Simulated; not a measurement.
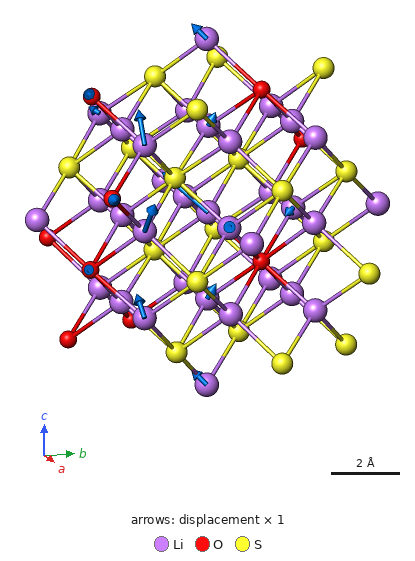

A relaxation of solid Li64O12S20 (a generated structure, set up in P1). The starting structure is drawn; blue arrows show the displacements (the part carried along by the change of the cell is left out), at their true length.

Style: ball-and-stick. Shown: the atoms within 5.8 Å of the atom that moves most (axes of the cell of the calculation (origin shifted)), slightly off an axis.

The calculation used DFT, PBEsol, PAW, plane waves. Set-up: plane-wave cutoff 420 eV; k-point mesh 1 × 1 × 1; mesh shifted by (0.25, 0.25, 0.25); no spin polarisation; cell relaxed at fixed shape; force threshold 0.03 eV/Å; at most 80 steps.

**Which element moves most?**

Lithium: up to 1.90 Å, against 0.67 Å for oxygen.

**Describe the change and its energy.**

The atom that moves furthest relative to the cell is a Li atom (1.90 Å along [−1 −1 1]). Largest moves by element: Li 1.90 Å, O 0.67 Å, S 0.33 Å. The drawn cell changes as follows: a = b = c 10.495 → 10.689 Å (+1.8 %); the volume changes by +5.6 %. Some distances before and after: Li–O 2.272 → 4.474 Å, Li–S 4.354 → 2.834 Å, Li–O 2.306 → 3.779 Å, Li–O 2.293 → 3.720 Å. Bonds break: Li–O (2.27 → 4.47 Å), Li–O (2.29 → 3.72 Å), Li–O (2.31 → 3.78 Å), Li–O (2.32 → 3.22 Å). Among the angles between lasting bonds that change: O–Li–S 110.4° → 150.1°, O–Li–S 109.9° → 143.3°, O–Li–S 110.0° → 140.7°. The space group stays P1 (No. 1). The energy falls by 102 meV per atom in 28 geometry steps. Largest force component: 1.4 eV/Å at the start, 0.0035 eV/Å at the end. The pressure goes from 3.55 to −0.01 GPa.

Run time: the run behind this (96 atoms in its input) took 6 min (wall time) on 7 threads of Arm Neoverse V2. The command was `dft run in.yaml --threads 7 --pin off --max-ram 13300MiB --runs-dir r --events-out ev --progress --plain`. The host was shared with other jobs. The program was a development build.
